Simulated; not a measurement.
A series of calculations on WH$_{5}$Cl$_{2}$F

### Relaxation

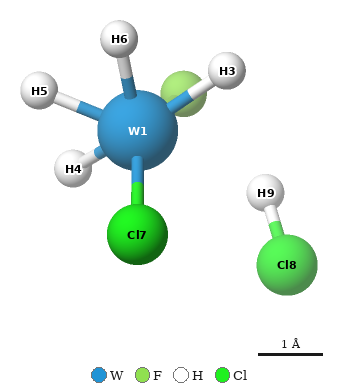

This is the input geometry for a relaxation of WH5Cl2F. A ball-and-stick model, seen from a free direction.

The run was meant to prepare an end point of a later path (reaction) calculation, from a guessed geometry; whether the relaxed structure still is that end point isn't judged here.

Computed with RKS PBE/def2-SVP.

The input:
```yaml
crystal:
  periodic: [false, false, false]
  atoms:
    - { symbol: W, position_ang: [-0.037284, -0.059381, -0.120359] }
    - { symbol: F, position_ang: [0.197496, 0.177568, 1.734708] }
    - { symbol: H, position_ang: [1.197542, -1.170494, 0.401703] }
    - { symbol: H, position_ang: [-1.159278, 1.161334, 0.388087] }
    - { symbol: H, position_ang: [-1.681627, -0.441693, -0.192928] }
    - { symbol: H, position_ang: [-0.444163, -1.694202, -0.23909] }
    - { symbol: Cl, position_ang: [0.611548, 0.639611, -2.142488] }
    - { symbol: Cl, position_ang: [2.32282, 2.410126, 0.972456] }
    - { symbol: H, position_ang: [1.634946, 1.729431, 1.895711] }
basis:
  gaussian: { orbitals: def2-SVP }
hamiltonian:
  xc: pbe
relax:
  f_tol: 0.03
  max_steps: 50
output:
  orbitals: {}
```

Launched with:
```bash
dft run input.yaml --threads 2 --pin off --max-ram 3072MiB --backend cpu --events-out ev --progress --plain --runs-dir out
```

Predict the outcome.

Cl8 moves most after the best rigid fit: 0.50 Å. By element the largest moves are Cl 0.50 Å, H 0.28 Å, W 0.16 Å, F 0.15 Å. Near-neighbour distances that change, for instance: W1–Cl8 3.586 → 2.935 Å, W1–H9 3.172 → 2.765 Å, W1–F2 1.885 → 1.970 Å, W1–H3 1.741 → 1.714 Å. New bonds form, among them: W1–Cl8 (3.59 → 2.94 Å). Among the angles between lasting bonds that change: F2–W1–Cl7 144.6° → 153.4°, H4–W1–Cl7 103.5° → 107.9°, H5–W1–Cl7 108.3° → 103.9°. The energy falls by 0.148 eV in 8 geometry steps. Largest force component: 1 eV/Å at the start, 0.0098 eV/Å at the end.

Final geometry:

```xyz
9

W     0.0611    0.0664   -0.0821
F     0.1828    0.1845    1.8809
H     1.2325   -1.0477    0.4886
H    -1.0785    1.2093    0.4961
H    -1.5617   -0.3686   -0.2207
H    -0.3361   -1.5658   -0.2249
Cl    0.6392    0.6624   -2.1678
Cl    2.0265    2.0877    0.7341
H     1.4761    1.5241    1.7936
```

After the run, drawn alike:

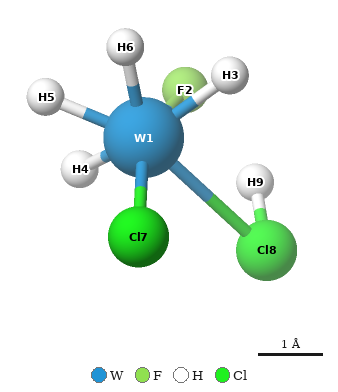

### Relaxation

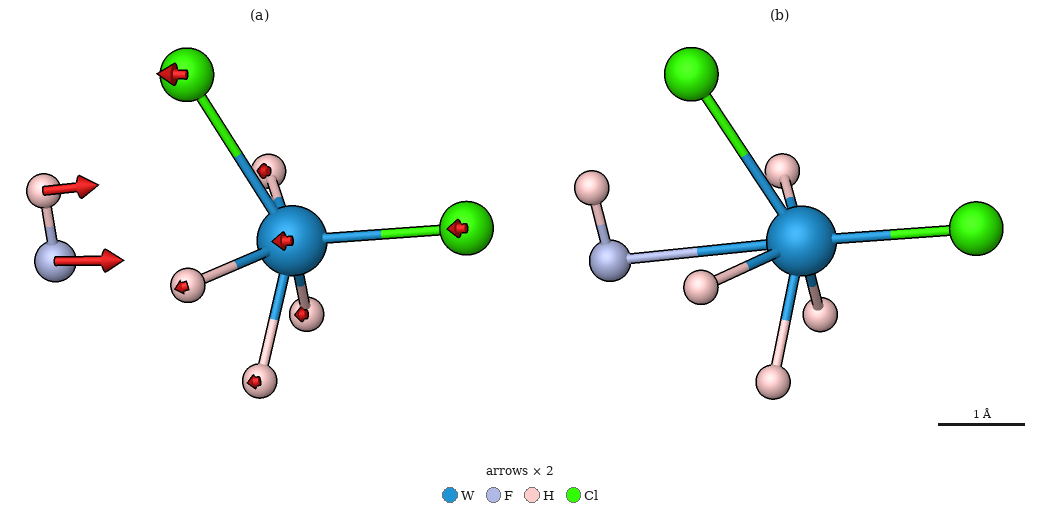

The structure of WH5Cl2F before (left) and after (right) a relaxation, at one scale. The red arrows give the displacements, 2 times their true length.

The picture is a ball-and-stick view, seen at a tilt.

The run was meant to prepare an end point of a later path (reaction) calculation, from a guessed geometry; whether the relaxed structure still is that end point isn't judged here.

Computed with RKS PBE/def2-SVP.

Input file:
```yaml
crystal:
  periodic: [false, false, false]
  atoms:
    - { symbol: W, position_ang: [0.234213, 0.246008, -0.475754] }
    - { symbol: F, position_ang: [0.194607, 0.212778, 2.562604] }
    - { symbol: H, position_ang: [1.440018, -0.633349, 0.29301] }
    - { symbol: H, position_ang: [-0.671557, 1.439767, 0.28064] }
    - { symbol: H, position_ang: [-1.35261, -0.132274, -0.020581] }
    - { symbol: H, position_ang: [-0.119005, -1.34494, -0.015474] }
    - { symbol: Cl, position_ang: [0.243042, 0.245101, -2.708556] }
    - { symbol: Cl, position_ang: [1.816271, 1.852331, 0.30705] }
    - { symbol: H, position_ang: [0.857022, 0.866878, 2.474861] }
basis:
  gaussian: { orbitals: def2-SVP }
hamiltonian:
  xc: pbe
relax:
  f_tol: 0.03
  max_steps: 50
```

Run as
```bash
dft run input.yaml --threads 2 --pin off --max-ram 3072MiB --backend cpu --events-out ev --progress --plain --runs-dir out
```

> Describe what moved and what it gained.

After 7 geometry steps the energy has fallen by 4.63 kcal/mol. The largest force component goes from 0.35 to 0.018 eV/Å. The largest move after the best rigid fit is that of F2, 0.44 Å. By element the largest moves are F 0.44 Å, H 0.36 Å, Cl 0.19 Å, W 0.13 Å. Among the contacts that change: W1–F2 3.039 → 2.468 Å, W1–H9 3.079 → 2.615 Å, W1–Cl8 2.387 → 2.422 Å, F2–H9 0.935 → 0.964 Å. New bonds form, among them: W1–F2 (3.04 → 2.47 Å). Bond angles that change, for instance: H3–W1–H4 123.6° → 127.5°.

Limits of the set-up: the start holds two separate molecules, 2.6 Å apart at their closest, whose relative position is a soft coordinate and is computed without a dispersion correction.

### Path

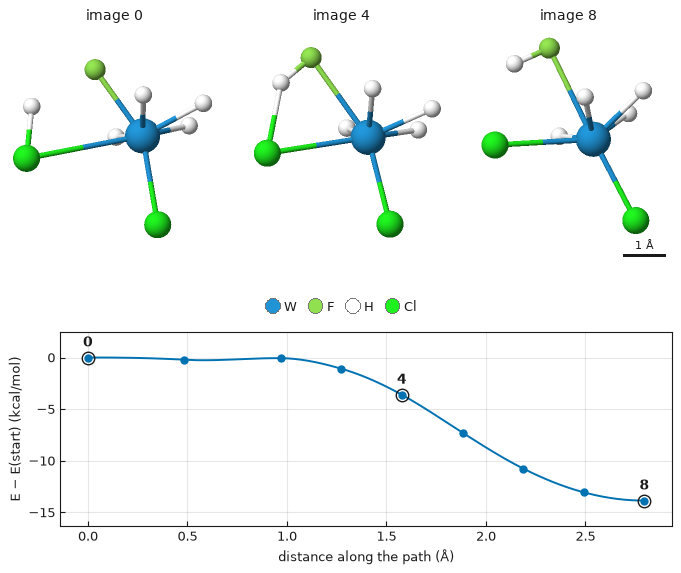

NEB run on WH₅Cl₂F. Images are numbered from 0 (start) to 8 (end). Style: ball-and-stick. Shown at a tilt.

Method: RKS PBE/def2-SVP. Settings: 7 movable images; climbing image; force threshold 0.03 eV/Å; iteration limit 60; starting path through a guess of the saddle point.

### Describe the mechanism and the energy profile.

A hydrogen atom shifts from one atom to another. Breaking: Cl–H (1.32 → 2.13 Å). Forming: F–H (1.86 → 0.96 Å). No barrier shows: the energy is highest at the start, and the end lies 13.9 kcal/mol below the start. The band converged in 23 iterations. The largest component of the band force went from 7.2 to 0.03 eV/Å.

Wall-clock times with 9 atoms in the input: PBE/def2-SVP relaxation (2 runs), 36 to 42 s each; PBE/def2-SVP path search, 12 min. They ran on 2 threads of Arm Neoverse N1. This isn't a like-for-like benchmark. The hosts were shared, so the times are rough. The program was a development build.
